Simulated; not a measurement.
Single-point calculation, with input and output: H₂O₂

System: H₂O₂, multiplicity 3.
Method: B97M-V/aug-cc-pVDZ, UKS.

The geometry is that of the parent species in another charge or spin state. The geometry comes from this level: PBE0-D4/def2-TZVP.

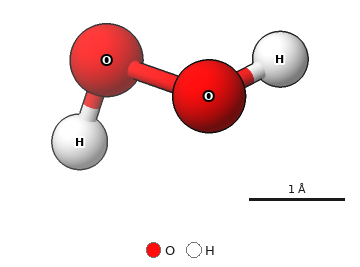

Figure 1. The input geometry (ball-and-stick view, seen at an oblique angle). Bond lengths as drawn: H–O 0.96 Å and O–O 1.43 Å.

Key numbers:

- outcome: converged
- total energy: −151.345725 hartree
- basis functions: 64
- ⟨S²⟩: 2.009
- SCF solution under orbital rotations: stable
- hardware: 1 thread of Arm Neoverse N1, 24 GiB of memory available, shared host
- wall time: 10 s
- peak memory: 0.16 GiB

The input:
```yaml
crystal:
  periodic: [false, false, false]
  atoms:
    - symbol: O
      position_ang: [-0.486800, -0.581100, 0.030600]
    - symbol: O
      position_ang: [0.048300, 0.728400, 0.206900]
    - symbol: H
      position_ang: [0.186400, -1.117000, 0.467400]
    - symbol: H
      position_ang: [0.252100, 0.969800, -0.704900]
basis:
  gaussian:
    orbitals: aug-cc-pVDZ
    fitting: {mean_field: x2c-jfit}
magnetization:
  spin_polarized: true
  initial_magnetization: 2
hamiltonian:
  xc: {name: B97M-V}
```

Run as:
```bash
dft run input.yaml --threads 1 --pin off --max-ram 3480MiB --events-out events.jsonl --progress --plain --runs-dir runs
```

The program's output:
```
Functional definition: B97M-V
  name "B97M-V"
  parameter cx00 = 1.000
  parameter cx01 = 1.308
  parameter cx02 = 1.901
  parameter cx10 = 0.416
  parameter cx11 = 3.070
  parameter css00 = 1.000
  parameter css02 = -1.855
  parameter css10 = -5.668
  parameter css32 = -20.497
  parameter css42 = -20.364
  parameter cos00 = 1.000
  parameter cos01 = 1.573
  parameter cos03 = -6.298
  parameter cos10 = 2.535
  parameter cos32 = -6.427
  parameter b = 6.0
  parameter c = 0.01
  gx(w, u) = cx00 + cx01*u + cx02*u^2 + (cx10 + cx11*u)*w
  gss(w, u) = css00 + css02*u^2 + css10*w + (css32*w^3 + css42*w^4)*u^2
  gos(w, u) = cos00 + cos01*u + cos03*u^3 + cos10*w + cos32*w^3*u^2
  exchange = spin_sum(e_x_unif_s*gx(b97_w, b97_u_x))
  correlation = spin_sum(e_c_pw_mod_same_spin*gss(b97_w, b97_u_same))
      + integral(e_c_pw_mod_opposite_spin*gos(b97_w_opposite, b97_u_opposite)) + vv10(b, c)
162 factors; integrals over basis functions are off by at most 3.2e-1 eV
mean field evaluation 1: about -4114.6756 eV, gradient 3.1e1 eV
mean field evaluation 2: about -4100.4745 eV, gradient 6.4e1 eV
mean field evaluation 4: about -4118.3242 eV, gradient 1.3e0 eV
mean field evaluation 8: about -4118.3268 eV, gradient 1.7e-1 eV
mean field evaluation 16: about -4118.3269 eV, gradient 7.9e-5 eV
mean field evaluation 32: about -4118.2389 eV, gradient 4.0e0 eV
mean field -4118.32690425 eV, -151.3457222290 hartree, gradient 2.1e-5 eV, S^2 2.009436; 4 other end points of the search recorded, 0 dependent functions left out
reference -4118.32698590 eV, -151.3457252297 hartree; 10, 8 occupied and 54, 56 virtual orbitals, 162 factors
Total energy: -4118.32698590 eV, -151.3457252297 hartree
```
